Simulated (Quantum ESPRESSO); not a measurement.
# Carriers in CeO2 (invented, started as CdI2)

Aim: where do the bands of CeO2 (invented, started as CdI2) have their extrema, how heavy are electrons and holes, and what Seebeck coefficient follows?

Method: DFT PBE, scalar-relativistic, plane waves, SSSP efficiency pseudopotentials, in Quantum ESPRESSO 7.5.

## Step 1: Starting point

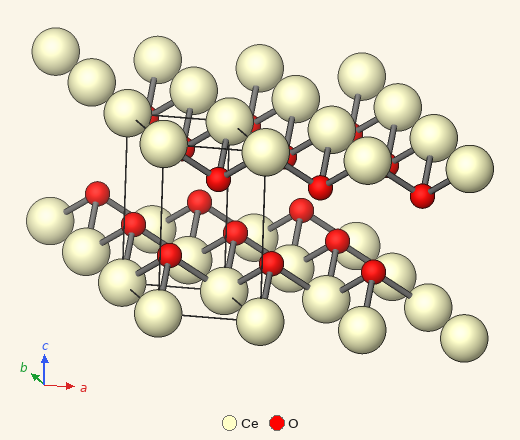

Start, viewed slightly off an axis; cerium light yellow, oxygen red. 3×3×1 cells are drawn. Bonds to atoms that aren't drawn are left out. Some periodic images of atoms are drawn too.

## Step 2: A first look on a coarse mesh

A cheap first run: it tells metal from semiconductor and sets the mesh and the occupations of what follows.

probe.in reads:

```
&control
   calculation = 'scf'
   prefix = 'x'
   outdir = './tmp'
   pseudo_dir = './pseudo'
   tprnfor = .true.
   tstress = .true.
   verbosity = 'high'
/
&system
   ibrav = 0
   nat = 3
   ntyp = 2
   ecutwfc = 60.0
   ecutrho = 480.0
   occupations = 'smearing'
   smearing = 'gaussian'
   degauss = 0.01
/
&electrons
   conv_thr = 1.0d-07
   mixing_beta = 0.7
   electron_maxstep = 100
/
ATOMIC_SPECIES
 Ce    140.1160  Ce.upf
 O      15.9990  O.upf
CELL_PARAMETERS angstrom
     3.210261307    0.000000000    0.000000000
    -1.605130654    2.780167845    0.000000000
     0.000000000    0.000000000    5.521170000
ATOMIC_POSITIONS crystal
 Ce     0.000000000   0.000000000   0.000000000
 O      0.333333333   0.666666667   0.237375000
 O      0.666666667   0.333333333   0.762625000
K_POINTS automatic
 6 6 4 0 0 0
```

The run is started by

```console
> OMP_NUM_THREADS=1 mpirun -n 4 pw.x -nk 4 -in probe.in > probe.out
```

Log:

```text
Program PWSCF v.7.5

     This program is part of the open-source Quantum ESPRESSO suite
     for quantum simulation of materials; please cite
         "P. Giannozzi et al., J. Phys.:Condens. Matter 21 395502 (2009);
         "P. Giannozzi et al., J. Phys.:Condens. Matter 29 465901 (2017);
         "P. Giannozzi et al., J. Chem. Phys. 152 154105 (2020);
     in publications or presentations arising from this work. More details at

     file Ce.upf: wavefunction(s)  6S 0P 5D 0D 4F 0F renormalized
     file O.upf: wavefunction(s)  2P renormalized
     Message from routine setup:
     using ibrav=0 with symmetry is DISCOURAGED, use correct ibrav instead

     G-vector sticks info
     --------------------
     sticks:   dense  smooth     PW     G-vecs:    dense   smooth      PW
     Sum        1213     595    187                58993    20841    3467

     Using Slab Decomposition

     bravais-lattice index     =            0
     lattice parameter (alat)  =       6.0665  a.u.
     unit-cell volume          =     332.5363 (a.u.)^3
     number of atoms/cell      =            3
     number of atomic types    =            2
     number of electrons       =        24.00
     number of Kohn-Sham states=           16
     kinetic-energy cutoff     =      60.0000  Ry
     charge density cutoff     =     480.0000  Ry
     scf convergence threshold =      1.0E-07
     mixing beta               =       0.7000
     number of iterations used =            8  plain     mixing
     Exchange-correlation= SLA  PW   PBX  PBC
                           (   1   4   3   4   0   0   0)

     celldm(1)=   6.066515  celldm(2)=   0.000000  celldm(3)=   0.000000
     celldm(4)=   0.000000  celldm(5)=   0.000000  celldm(6)=   0.000000

     crystal axes: (cart. coord. in units of alat)
               a(1) = (   1.000000   0.000000   0.000000 )
               a(2) = (  -0.500000   0.866025   0.000000 )
               a(3) = (   0.000000   0.000000   1.719851 )

     reciprocal axes: (cart. coord. in units 2 pi/alat)
               b(1) = (  1.000000  0.577350 -0.000000 )
               b(2) = (  0.000000  1.154701  0.000000 )
               b(3) = (  0.000000 -0.000000  0.581446 )

     PseudoPot. # 1 for Ce read from file:
     ./pseudo/Ce.upf
     Pseudo is Projector augmented-wave + core cor, Zval = 12.0
     Shape of augmentation charge: BESSEL
     Using radial grid of 1102 points,  8 beta functions with:
                l(1) =   0
                l(2) =   0
                l(3) =   1
                l(4) =   1
                l(5) =   2
                l(6) =   2
                l(7) =   3
                l(8) =   3
     Q(r) pseudized with 0 coefficients

     PseudoPot. # 2 for O  read from file:
     ./pseudo/O.upf
     Pseudo is Projector augmented-wave + core cor, Zval =  6.0
     Shape of augmentation charge: BESSEL
     Using radial grid of 1095 points,  4 beta functions with:
                l(1) =   0
                l(2) =   0
                l(3) =   1
                l(4) =   1
     Q(r) pseudized with 0 coefficients

     atomic species   valence    mass     pseudopotential
     Ce               12.00   140.11600     Ce( 1.00)
     O                 6.00    15.99900     O ( 1.00)

     12 Sym. Ops., with inversion, found

                                    s                        frac. trans.

      isym =  1     identity

 cryst.   s( 1) = (     1          0          0      )
                  (     0          1          0      )
                  (     0          0          1      )

 cart.    s( 1) = (  1.0000000  0.0000000  0.0000000 )
                  (  0.0000000  1.0000000  0.0000000 )
                  (  0.0000000  0.0000000  1.0000000 )

      isym =  2     180 deg rotation - cart. axis [1,0,0]

 cryst.   s( 2) = (     1          0          0      )
                  (    -1         -1          0      )
                  (     0          0         -1      )

 cart.    s( 2) = (  1.0000000  0.0000000  0.0000000 )
                  (  0.0000000 -1.0000000  0.0000000 )
                  (  0.0000000  0.0000000 -1.0000000 )

      isym =  3     120 deg rotation - cryst. axis [0,0,1]

 cryst.   s( 3) = (     0          1          0      )
                  (    -1         -1          0      )
                  (     0          0          1      )

 cart.    s( 3) = ( -0.5000000 -0.8660254  0.0000000 )
                  (  0.8660254 -0.5000000  0.0000000 )
                  (  0.0000000  0.0000000  1.0000000 )

      isym =  4     120 deg rotation - cryst. axis [0,0,-1]

 cryst.   s( 4) = (    -1         -1          0      )
                  (     1          0          0      )
                  (     0          0          1      )

 cart.    s( 4) = ( -0.5000000  0.8660254  0.0000000 )
                  ( -0.8660254 -0.5000000  0.0000000 )
                  (  0.0000000  0.0000000  1.0000000 )

      isym =  5     180 deg rotation - cryst. axis [0,1,0]

 cryst.   s( 5) = (    -1         -1          0      )
[...]
cart.    s( 5) = ( -0.5000000 -0.8660254  0.0000000 )
[...]
isym =  6     180 deg rotation - cryst. axis [1,1,0]

 cryst.   s( 6) = (     0          1          0      )
[...]
cart.    s( 6) = ( -0.5000000  0.8660254  0.0000000 )
[...]
isym =  7     inversion

 cryst.   s( 7) = (    -1          0          0      )
[...]
cart.    s( 7) = ( -1.0000000 -0.0000000  0.0000000 )
[...]
isym =  8     inv. 180 deg rotation - cart. axis [1,0,0]

 cryst.   s( 8) = (    -1          0          0      )
[...]
cart.    s( 8) = ( -1.0000000 -0.0000000  0.0000000 )
[...]
isym =  9     inv. 120 deg rotation - cryst. axis [0,0,1]

 cryst.   s( 9) = (     0         -1          0      )
[...]
cart.    s( 9) = (  0.5000000  0.8660254  0.0000000 )
[...]
isym = 10     inv. 120 deg rotation - cryst. axis [0,0,-1]

 cryst.   s(10) = (     1          1          0      )
[...]
cart.    s(10) = (  0.5000000 -0.8660254  0.0000000 )
[...]
isym = 11     inv. 180 deg rotation - cryst. axis [0,1,0]

 cryst.   s(11) = (     1          1          0      )
                  (     0         -1          0      )
                  (     0          0          1      )

 cart.    s(11) = (  0.5000000  0.8660254  0.0000000 )
                  (  0.8660254 -0.5000000  0.0000000 )
                  (  0.0000000  0.0000000  1.0000000 )

[...]
k = 0.0000-0.5774-0.2907 (  2596 PWs)   bands (ev):

[...]
occupation numbers
[...]
k = 0.1667 0.2887 0.0000 (  2619 PWs)   bands (ev):

[...]
occupation numbers
[...]
k = 0.1667 0.2887 0.1454 (  2611 PWs)   bands (ev):

[...]
occupation numbers
[...]
k = 0.1667 0.2887-0.2907 (  2624 PWs)   bands (ev):

[...]
occupation numbers
[...]
k = 0.1667 0.4811 0.0000 (  2604 PWs)   bands (ev):

[...]
occupation numbers
[...]
k = 0.1667 0.4811 0.1454 (  2599 PWs)   bands (ev):

[...]
occupation numbers
[...]
k = 0.1667 0.4811-0.2907 (  2606 PWs)   bands (ev):

[...]
occupation numbers
[...]
k = 0.3333 0.5774 0.0000 (  2604 PWs)   bands (ev):

[...]
occupation numbers
[...]
k = 0.3333 0.5774 0.1454 (  2607 PWs)   bands (ev):

[...]
occupation numbers
[...]
k = 0.3333 0.5774-0.2907 (  2592 PWs)   bands (ev):

[...]
occupation numbers
[...]
k = 0.0000 0.1925-0.1454 (  2628 PWs)   bands (ev):

[...]
occupation numbers
[...]
k = 0.0000 0.3849-0.1454 (  2611 PWs)   bands (ev):

   -25.5303 -11.5754 -10.1327  -7.7570  -7.1692  -5.5247   4.4782   4.9798
     5.0888   6.0294   6.4339   6.7745   8.8003   8.9340   9.1670   9.3133

     occupation numbers
     1.0000   1.0000   1.0000   1.0000   1.0000   1.0000   1.0000   1.0000
     1.0000   1.0000   1.0000   1.0000   0.0000   0.0000   0.0000   0.0000

          k =-0.1667 0.4811-0.1454 (  2599 PWs)   bands (ev):

   -25.3539 -11.8440 -10.2048  -8.2895  -6.9962  -5.8427   4.5130   5.0379
     5.1906   6.1930   6.6574   6.9342   8.8555   8.9470   9.2049   9.2731

     occupation numbers
     1.0000   1.0000   1.0000   1.0000   1.0000   1.0000   1.0000   1.0000
     1.0000   1.0000   1.0000   1.0000   0.0000   0.0000   0.0000   0.0000

     the Fermi energy is     7.9564 ev

!    total energy              =    -565.63110353 Ry
     total all-electron energy =      -783.324888 Ry
     estimated scf accuracy    <       0.00000009 Ry
     smearing contrib. (-TS)   =      -0.00000000 Ry
     internal energy E=F+TS    =    -565.63110353 Ry

     The total energy is F=E-TS. E is the sum of the following terms:
     one-electron contribution =     -50.43766374 Ry
     hartree contribution      =      40.89684865 Ry
     xc contribution           =     -28.76960262 Ry
     ewald contribution        =    -103.49301324 Ry
     one-center paw contrib.   =    -423.82767258 Ry
      -> PAW hartree energy AE =      44.51172466 Ry
      -> PAW hartree energy PS =     -44.32565795 Ry
      -> PAW xc energy AE      =    -417.06066671 Ry
      -> PAW xc energy PS      =      12.10340124 Ry
      -> total E_H with PAW    =      41.08291537 Ry
      -> total E_XC with PAW   =    -433.72686809 Ry

     convergence has been achieved in  26 iterations

     Forces acting on atoms (cartesian axes, Ry/au):

     atom    1 type  1   force =     0.00000000   -0.00000000    0.00000000
     atom    2 type  2   force =    -0.00000000   -0.00000000   -0.07940693
     atom    3 type  2   force =     0.00000000    0.00000000    0.07940693
     The non-local contrib.  to forces
     atom    1 type  1   force =     0.00000000   -0.00000000    0.00000000
     atom    2 type  2   force =    -0.00000000   -0.00000000   -0.81615565
     atom    3 type  2   force =     0.00000000    0.00000000    0.81615565
     The ionic contribution  to forces
     atom    1 type  1   force =    -0.00000000   -0.00000000   -0.00000000
     atom    2 type  2   force =     0.00000001   -0.00000000   11.91513803
     atom    3 type  2   force =    -0.00000001    0.00000000  -11.91513803
     The local contribution  to forces
     atom    1 type  1   force =     0.00000000    0.00000000   -0.00000000
     atom    2 type  2   force =     0.00000013   -0.00000007  -11.18482076
     atom    3 type  2   force =    -0.00000013    0.00000007   11.18482076
     The core correction contribution to forces
     atom    1 type  1   force =     0.00000000    0.00000000   -0.00000000
     atom    2 type  2   force =     0.00000000   -0.00000000    0.00676975
     atom    3 type  2   force =    -0.00000000    0.00000000   -0.00676975
     The Hubbard contrib.    to forces
     atom    1 type  1   force =     0.00000000    0.00000000    0.00000000
     atom    2 type  2   force =     0.00000000    0.00000000    0.00000000
     atom    3 type  2   force =     0.00000000    0.00000000    0.00000000
     The SCF correction term to forces
     atom    1 type  1   force =     0.00000000    0.00000000    0.00000000
     atom    2 type  2   force =    -0.00000000    0.00000000   -0.00033830
     atom    3 type  2   force =     0.00000000   -0.00000000    0.00033830

     Total force =     0.112298     Total SCF correction =     0.000478

     Computing stress (Cartesian axis) and pressure

          total   stress  (Ry/bohr**3)                   (kbar)     P=      146.89
   0.00207657   0.00000000   0.00000000          305.47        0.00        0.00
   0.00000000   0.00207657   0.00000000            0.00      305.47        0.00
   0.00000000   0.00000000  -0.00115760            0.00        0.00     -170.29

     kinetic stress (kbar)  16573.87      0.00      0.00
                                0.00  16573.87      0.00
                                0.00      0.00  16373.95

     local   stress (kbar) -25018.38      0.00     -0.00
                                0.00 -25018.38      0.00
                               -0.00      0.00  15658.43

     nonloc. stress (kbar)   8168.45      0.00      0.00
                                0.00   8168.45      0.00
                                0.00     -0.00   8163.95

     hartree stress (kbar)  11289.17     -0.00     -0.00
                               -0.00  11289.17     -0.00
                               -0.00     -0.00  -4486.69

     exc-cor stress (kbar)  -1897.26     -0.00      0.00
                               -0.00  -1897.26     -0.00
                                0.00     -0.00  -1911.34

     corecor stress (kbar)  -1936.35      0.00     -0.00
                                0.00  -1936.35      0.00
                               -0.00      0.00  -1934.15

     ewald   stress (kbar)  -6874.03     -0.00      0.00
                               -0.00  -6874.03     -0.00
                                0.00     -0.00 -32034.46

     hubbard stress (kbar)      0.00      0.00      0.00
                                0.00      0.00      0.00
                                0.00      0.00      0.00

     DFT-D   stress (kbar)      0.00      0.00      0.00
[...]
XDM     stress (kbar)      0.00      0.00      0.00
[...]
dft-nl  stress (kbar)      0.00      0.00      0.00
                                0.00      0.00      0.00
                                0.00      0.00      0.00

     TS-vdW  stress (kbar)      0.00      0.00      0.00
                                0.00      0.00      0.00
                                0.00      0.00      0.00

     MDB     stress (kbar)      0.00      0.00      0.00
                                0.00      0.00      0.00
                                0.00      0.00      0.00

     3D-RISM stress (kbar)      0.00      0.00      0.00
                                0.00      0.00      0.00
                                0.00      0.00      0.00

     Writing all to output data dir ./tmp/x.save/ :
     XML data file, charge density, pseudopotentials, collected wavefunctions

   JOB DONE.
```

Run time: 29 s. Hardware: 4 MPI ranks of Arm Neoverse V2, shared host; peak memory 0.22 GiB.

A gap read on the k-mesh alone can miss the band edges.

This step gave:

| Property | Result |
| --- | --- |
| free energy | -7695.8032 eV |
| energy per atom | -2565.2677 eV |
| volume per atom | 16.43 Å³ |
| pressure | 14.69 GPa |
| gap on the ground-state mesh | 1.223 eV |

Force by atom:

```
atom  x (eV/Å)  y (eV/Å)  z (eV/Å)  size
 Ce1      0.00      0.00      0.00  0.00
  O2      0.00      0.00     -2.04  2.04
  O3      0.00      0.00      2.04  2.04
```

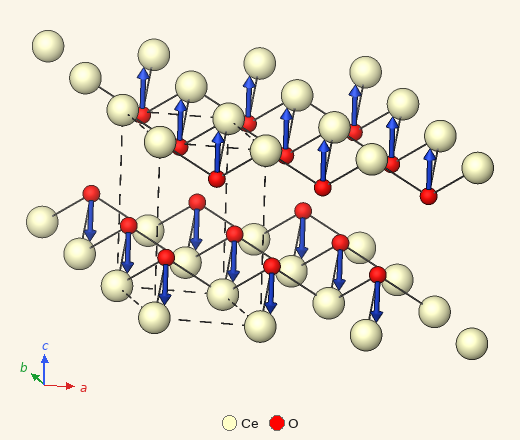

Force as arrows, the longest 2.04 eV/Å. Bonds to atoms that aren't drawn are left out. 3×3×1 cells are drawn. Some periodic images of atoms are drawn too.

The cell starts compressed (14.7 GPa), and the mesh shows a gap of 1.22 eV.

[end of part 1 of 7]

[Launcher and loader lines and one remark on files are left out of these logs.]

[Logs are printed without paths, hosts, clocks, repeated set-up lines and the standing remarks that a program may print on its own settings, such as how far it seeks lower states.]

[Hosts, paths, dates, database ids (printed as entryN), source tags and the programs' standing remarks are cut or masked in the printed files.]
